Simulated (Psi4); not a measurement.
**Run report: SiCl₂OF, frequency calculation**

- system: SiCl₂OF, multiplicity 2, SMILES [O][Si](F)(Cl)Cl
- method: SVWN-RPA/6-31G**, UKS (Psi4 1.11)

The geometry was optimised with SVWN-RPA/6-31G** (4 decimals).

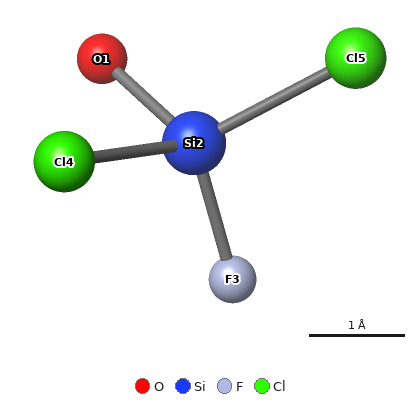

The structure as given in the input (ball-and-stick view, seen at an oblique angle; atoms are numbered from 1 in the order of the input).

The input (run.py):
```python
import numpy as np
from ase.calculators.psi4 import Psi4
from ase.io import read
from ase.vibrations import Vibrations

a = read('cl2fosi.sdf')
calc = Psi4(atoms=a, method='svwn', basis='6-31G**', memory='1600MB', num_threads=1, charge=0, multiplicity=2, label='cl2fosi', reference='uks')
a.calc = calc

vib = Vibrations(a, delta=0.02)
vib.run()
vib.summary()
```

File cl2fosi.sdf:
```

     RDKit          3D

  5  4  0  0  0  0  0  0  0  0999 V2000
    1.0372   -1.2171    0.2643 O   0  0  0  0  0  1  0  0  0  0  0  0
    0.0121    0.0203    0.1384 Si  0  0  0  0  0  4  0  0  0  0  0  0
   -0.9528    0.2866    1.3663 F   0  0  0  0  0  0  0  0  0  0  0  0
   -1.0515   -0.8052   -1.4013 Cl  0  0  0  0  0  0  0  0  0  0  0  0
    0.8290    1.7974   -0.3553 Cl  0  0  0  0  0  0  0  0  0  0  0  0
  2  1  1  0
  3  2  1  0
  4  2  1  0
  5  2  1  0
M  RAD  1   1   2
M  END
$$$$
```

Launch command:
```bash
python run.py
```

What the program printed:
```
gradient() will perform analytic gradient computation.

   => Loading Basis Set <=

    Name: 6-31G**
    Role: ORBITAL
    Keyword: BASIS

         ---------------------------------------------------------
                                   SCF
                              UKS Reference
                        1 Threads,   1525 MiB Core
         ---------------------------------------------------------

  ==> Geometry <==

    Molecular point group: c1
    Full point group: C1

    Geometry (in Angstrom), charge = 0, multiplicity = 2:

       Center              X                  Y                   Z               Mass
    ------------   -----------------  -----------------  -----------------  -----------------
         O            1.104568445772    -1.376921583688     0.464964661700    15.994914619570
         SI           0.079468445772    -0.139521583688     0.339064661700    27.976926534650
         F           -0.885431554228     0.126778416312     1.566964661700    18.998403162730
         CL          -0.984131554228    -0.965021583688    -1.200635338300    34.968852682000
         CL           0.896368445772     1.637578416312    -0.134635338300    34.968852682000

  Running in c1 symmetry.

  Rotational constants: A =      0.10813  B =      0.06390  C =      0.05673 [cm^-1]
  Rotational constants: A =   3241.78751  B =   1915.71196  C =   1700.70501 [MHz]
  Nuclear repulsion =  367.394720734705743

  Charge       = 0
  Multiplicity = 2
  Electrons    = 65
  Nalpha       = 33
  Nbeta        = 32

  ==> Algorithm <==

  SCF Algorithm Type is DF.
  DIIS enabled.
  MOM disabled.
  Fractional occupation disabled.
  Guess Type is SAD.
  Energy threshold   = 1.00e-08
  Density threshold  = 1.00e-08
  Integral threshold = 1.00e-12

  ==> Primary Basis <==

  Basis Set: 6-31G**
    Blend: 6-31G**
    Number of shells: 36
    Number of basis functions: 87
    Number of Cartesian functions: 87
    Spherical Harmonics?: false
    Max angular momentum: 2

  ==> DFT Potential <==

   => LibXC <=

    Version 7.1.2

   => Composite Functional: SVWN <=

    Slater exchange
    Vosko, Wilk & Nusair (VWN5_RPA)

    Deriv               =              1
    GGA                 =          FALSE
    Meta                =          FALSE

    Exchange Hybrid     =          FALSE
    MP2 Hybrid          =          FALSE

   => Exchange Functionals <=

    1.0000         XC_LDA_X

   => Correlation Functionals <=

    1.0000   XC_LDA_C_VWN_RPA

   => LibXC Density Thresholds  <==

    XC_LDA_C_VWN_RPA:  1.00E-15
    XC_LDA_X:  1.00E-15

   => Molecular Quadrature <=

    Radial Scheme          =       TREUTLER
    Pruning Scheme         =           NONE
    Nuclear Scheme         =       TREUTLER

    Blocking Scheme        =         OCTREE
    BS radius alpha        =              1
    Pruning alpha          =              1
    Radial Points          =             75
    Spherical Points       =            302
    Total Points           =         106890
    Total Blocks           =            867
    Max Points             =            255
    Max Functions          =             84
    Weights Tolerance      =       1.00E-15

   => Loading Basis Set <=

    Name: (6-31G** AUX)
    Role: JKFIT
    Keyword: DF_BASIS_SCF

  ==> Integral Setup <==

  DFHelper Memory: AOs need 0.035 GiB; user supplied 1.066 GiB.
  SCF_SUBTYPE=INCORE selected. In-core MEM_DF algorithm will be used.
  Using in-core AOs.

  ==> MemDFJK: Density-Fitted J/K Matrices <==

    J tasked:                   Yes
    K tasked:                    No
    wK tasked:                   No
    Memory [MiB]:              1091
    Algorithm:                 Core
    Schwarz Cutoff:           1E-12
    Mask sparsity (%):       2.0082
    Fitting Condition:        1E-10

   => Auxiliary Basis Set <=

  Basis Set: (6-31G** AUX)
    Blend: CC-PVDZ-JKFIT
    Number of shells: 156
    Number of basis functions: 552
    Number of Cartesian functions: 552
    Spherical Harmonics?: false
    Max angular momentum: 3

  Cached 100.0% of DFT collocation blocks in 0.052 [GiB].

  Minimum eigenvalue in the overlap matrix is 6.0277645898E-03.
  Reciprocal condition number of the overlap matrix is 1.0498697019E-03.
    Using symmetric orthogonalization.

  ==> Pre-Iterations <==

  SCF Guess: Superposition of Atomic Densities via on-the-fly atomic UHF (no occupation information).

   -------------------------
    Irrep   Nso     Nmo
   -------------------------
     A         87      87
   -------------------------
    Total      87      87
   -------------------------

  ==> Iterations <==

                           Total Energy        Delta E     RMS |[F,P]|

   @DF-UKS iter SAD: -1380.91041346211068   -1.38091e+03   0.00000e+00
   @DF-UKS iter   1: -1380.62695658339635    2.83457e-01   1.06227e-02 ADIIS/DIIS
   @DF-UKS iter   2: -1374.14309252390012    6.48386e+00   3.04785e-02 ADIIS/DIIS
   @DF-UKS iter   3: -1380.90708679173827   -6.76399e+00   7.04382e-03 ADIIS/DIIS
   @DF-UKS iter   4: -1380.98885291963711   -8.17661e-02   5.03836e-03 ADIIS/DIIS
   @DF-UKS iter   5: -1381.05647551505126   -6.76226e-02   1.36448e-03 ADIIS/DIIS
   @DF-UKS iter   6: -1381.06308705408833   -6.61154e-03   5.92496e-04 ADIIS/DIIS
   @DF-UKS iter   7: -1381.06389890597120   -8.11852e-04   2.96784e-04 ADIIS/DIIS
   @DF-UKS iter   8: -1381.06426342311715   -3.64517e-04   1.40865e-04 ADIIS/DIIS
   @DF-UKS iter   9: -1381.06436751316392   -1.04090e-04   1.73235e-05 DIIS
   @DF-UKS iter  10: -1381.06436857000108   -1.05684e-06   9.83231e-06 DIIS
   @DF-UKS iter  11: -1381.06436903466215   -4.64661e-07   1.73623e-06 DIIS
   @DF-UKS iter  12: -1381.06436904826887   -1.36067e-08   5.94387e-07 DIIS
   @DF-UKS iter  13: -1381.06436904982820   -1.55933e-09   1.78842e-07 DIIS
   @DF-UKS iter  14: -1381.06436904994644   -1.18234e-10   7.14033e-08 DIIS
   @DF-UKS iter  15: -1381.06436904997258   -2.61480e-11   1.09435e-08 DIIS
   @DF-UKS iter  16: -1381.06436904997327   -6.82121e-13   5.12277e-09 DIIS
  Energy and wave function converged.

  ==> Post-Iterations <==

   Electrons on quadrature grid:
      Nalpha   =   33.0000133087 ; deviation = 1.331e-05
      Nbeta    =   32.0000103520 ; deviation = 1.035e-05
      Ntotal   =   65.0000236608 ; deviation = 2.366e-05

   @Spin Contamination Metric:   2.127959466E-03
   @S^2 Expected:                7.500000000E-01
   @S^2 Observed:                7.521279595E-01
   @S   Expected:                5.000000000E-01
   @S   Observed:                5.000000000E-01

    Orbital Energies [Eh]
    ---------------------

    Alpha Occupied:

       1A   -100.395124     2A   -100.377201     3A    -65.278784
       4A    -24.163040     5A    -18.717299     6A     -9.217993
       7A     -9.201085     8A     -7.075848     9A     -7.071105
      10A     -7.067152    11A     -7.059177    12A     -7.052229
      13A     -7.051028    14A     -5.164131    15A     -3.606848
      16A     -3.605601    17A     -3.604162    18A     -1.135676
      19A     -0.938517    20A     -0.830076    21A     -0.813183
      22A     -0.542711    23A     -0.475353    24A     -0.464433
      25A     -0.444859    26A     -0.417087    27A     -0.396090
      28A     -0.384293    29A     -0.373396    30A     -0.360660
      31A     -0.343212    32A     -0.339950    33A     -0.326643

    Alpha Virtual:

      34A     -0.067944    35A     -0.019512    36A      0.011097
      37A      0.040452    38A      0.087835    39A      0.128951
      40A      0.205318    41A      0.224776    42A      0.290846
      43A      0.300718    44A      0.354905    45A      0.368794
      46A      0.415622    47A      0.417797    48A      0.421184
      49A      0.427696    50A      0.467800    51A      0.518933
      52A      0.584934    53A      0.649923    54A      0.705749
      55A      0.719246    56A      0.733919    57A      0.744565
      58A      0.752382    59A      0.759544    60A      0.810891
      61A      0.819956    62A      0.855311    63A      0.892499
      64A      0.917222    65A      0.934076    66A      1.100033
      67A      1.139767    68A      1.171589    69A      1.189339
      70A      1.227208    71A      1.280525    72A      1.550567
      73A      1.646445    74A      1.663653    75A      1.698762
      76A      1.710195    77A      1.738486    78A      1.843288
      79A      1.904689    80A      2.061118    81A      2.497374
      82A      2.749221    83A      2.770267    84A      3.509937
      85A      4.070733    86A      4.104516    87A      4.187687

    Beta Occupied:

       1A   -100.393434     2A   -100.376983     3A    -65.278956
       4A    -24.163023     5A    -18.698744     6A     -9.216132
       7A     -9.200846     8A     -7.073499     9A     -7.068061
      10A     -7.065757    11A     -7.058967    12A     -7.051742
      13A     -7.050849    14A     -5.164319    15A     -3.607048
      16A     -3.605818    17A     -3.604394    18A     -1.135595
      19A     -0.904237    20A     -0.822668    21A     -0.809862
      22A     -0.539991    23A     -0.470529    24A     -0.461795
      25A     -0.440359    26A     -0.409606    27A     -0.384697
      28A     -0.369691    29A     -0.363183    30A     -0.352116
      31A     -0.340678    32A     -0.309534

    Beta Virtual:

      33A     -0.296073    34A     -0.065040    35A     -0.013070
      36A      0.014146    37A      0.045755    38A      0.089021
      39A      0.130362    40A      0.206453    41A      0.227876
      42A      0.292678    43A      0.303117    44A      0.357198
      45A      0.375880    46A      0.418353    47A      0.419589
      48A      0.427129    49A      0.429491    50A      0.470342
      51A      0.521820    52A      0.587245    53A      0.654314
      54A      0.712311    55A      0.730090    56A      0.740585
      57A      0.747542    58A      0.754719    59A      0.765416
      60A      0.817142    61A      0.826960    62A      0.863665
      63A      0.913664    64A      0.933686    65A      0.951276
      66A      1.105518    67A      1.146616    68A      1.172823
      69A      1.192459    70A      1.230162    71A      1.288864
      72A      1.552496    73A      1.679839    74A      1.691125
      75A      1.705683    76A      1.721190    77A      1.745918
      78A      1.867180    79A      1.912643    80A      2.068036
      81A      2.516287    82A      2.750616    83A      2.770863
      84A      3.540434    85A      4.075694    86A      4.105285
      87A      4.189419

    Final Occupation by Irrep:
              A
    DOCC [    32 ]
    SOCC [     1 ]
    NA   [    33 ]
    NB   [    32 ]

  @DF-UKS Final Energy: -1381.06436904997327

   => Energetics <=

    Nuclear Repulsion Energy =            367.3947207347057429
    One-Electron Energy =               -2645.6665815705091518
    Two-Electron Energy =                 989.6784493766992910
    DFT Exchange-Correlation Energy =     -92.4709575908688493
    Empirical Dispersion Energy =           0.0000000000000000
    VV10 Nonlocal Energy =                  0.0000000000000000
    Total Energy =                      -1381.0643690499732656

  UHF NO Occupations:
  HONO-2 :   31  A 1.9996717
  HONO-1 :   32  A 1.9996376
  HONO-0 :   33  A 1.0000000
  LUNO+0 :   34  A 0.0003624
  LUNO+1 :   35  A 0.0003283
  LUNO+2 :   36  A 0.0002249
  LUNO+3 :   37  A 0.0001206

Computation Completed

Properties will be evaluated at   0.000000,   0.000000,   0.000000 [a0]

Properties computed using the SCF density matrix

 Multipole Moments:

 ------------------------------------------------------------------------------------
     Multipole            Electronic (a.u.)      Nuclear  (a.u.)        Total (a.u.)
 ------------------------------------------------------------------------------------

 L = 1.  Multiply by 2.5417464519 to convert [e a0] to [Debye]
 Dipole X            :         -1.2006520            0.9226568           -0.2779952
 Dipole Y            :          1.0782699           -0.7449356            0.3333343
 Dipole Z            :          0.0221043           -0.2462256           -0.2241214
 Magnitude           :                                                    0.4884910

 ------------------------------------------------------------------------------------

	total time  =          4 seconds =       0.07 minutes

         ------------------------------------------------------------
                                   SCF GRAD
         ------------------------------------------------------------

  ==> Geometry <==

    Molecular point group: c1
    Full point group: C1

    Geometry (in Angstrom), charge = 0, multiplicity = 2:

       Center              X                  Y                   Z               Mass
    ------------   -----------------  -----------------  -----------------  -----------------
         O            1.104568445772    -1.376921583688     0.464964661700    15.994914619570
         SI           0.079468445772    -0.139521583688     0.339064661700    27.976926534650
         F           -0.885431554228     0.126778416312     1.566964661700    18.998403162730
         CL          -0.984131554228    -0.965021583688    -1.200635338300    34.968852682000
         CL           0.896368445772     1.637578416312    -0.134635338300    34.968852682000

  Nuclear repulsion =  367.394720734705743

  ==> Basis Set <==

  Basis Set: 6-31G**
    Blend: 6-31G**
    Number of shells: 36
    Number of basis functions: 87
    Number of Cartesian functions: 87
    Spherical Harmonics?: false
    Max angular momentum: 2

  ==> DFJKGrad: Density-Fitted SCF Gradients <==

    Gradient:                    1
    J tasked:                  Yes
    K tasked:                   No
    wK tasked:                  No
    Integrals threads:           1
    Memory [MiB]:             1144
    Schwarz Cutoff:          1E-12
    Fitting Condition:       1E-10

   => Auxiliary Basis Set <=

  Basis Set: (6-31G** AUX)
    Blend: CC-PVDZ-JKFIT
    Number of shells: 156
    Number of basis functions: 552
    Number of Cartesian functions: 552
    Spherical Harmonics?: false
    Max angular momentum: 3

  ==> DFT Potential <==

   => LibXC <=

    Version 7.1.2

   => Composite Functional: SVWN <=

    Slater exchange
    Vosko, Wilk & Nusair (VWN5_RPA)

    Deriv               =              1
    GGA                 =          FALSE
    Meta                =          FALSE

    Exchange Hybrid     =          FALSE
    MP2 Hybrid          =          FALSE

   => Exchange Functionals <=

    1.0000         XC_LDA_X

   => Correlation Functionals <=

    1.0000   XC_LDA_C_VWN_RPA

   => LibXC Density Thresholds  <==

    XC_LDA_C_VWN_RPA:  1.00E-15
    XC_LDA_X:  1.00E-15

   => Molecular Quadrature <=

    Radial Scheme          =       TREUTLER
    Pruning Scheme         =           NONE
    Nuclear Scheme         =       TREUTLER

    Blocking Scheme        =         OCTREE
    BS radius alpha        =              1
    Pruning alpha          =              1
    Radial Points          =             75
    Spherical Points       =            302
    Total Points           =         106890
    Total Blocks           =            867
    Max Points             =            255
    Max Functions          =             84
    Weights Tolerance      =       1.00E-15

  -Total Gradient:
     Atom            X                  Y                   Z
    ------   -----------------  -----------------  -----------------
       1       -0.000085574887     0.000280973694     0.000269955728
       2        0.000934050083     0.001458188602    -0.000922890025
       3        0.000208759110     0.000338758147    -0.000072203293
       4       -0.000047798891    -0.000342024034    -0.000312001829
       5       -0.001081091022    -0.001627322644     0.001191877759

	total time  =          1 seconds =       0.02 minutes
```

Standard output:
```
---------------------
  #    meV     cm^-1
---------------------
  0    2.1i     17.3i
  1    1.4i     11.1i
  2    1.2i      9.6i
  3    0.9i      7.6i
  4    0.6i      5.0i
  5    0.2i      1.9i
  6   15.7     126.8
  7   18.9     152.6
  8   30.7     247.9
  9   32.1     259.2
 10   36.7     295.7
 11   60.8     490.6
 12   74.4     600.1
 13  109.1     880.3
 14  128.7    1038.0
---------------------
Zero-point energy: 0.254 eV
```

Results in brief:

| quantity | value |
| --- | --- |
| outcome | converged |
| total energy | −1381.064386 hartree |
| basis functions | 87 |
| ⟨S²⟩ | 0.752 |
| dipole moment | 1.23 D |
| hardware | 1 thread of Intel Xeon @ 2.90GHz (Ice Lake), 64 GiB of memory available, shared host |
| wall time | 2.7 min |
| peak memory | 0.79 GiB |
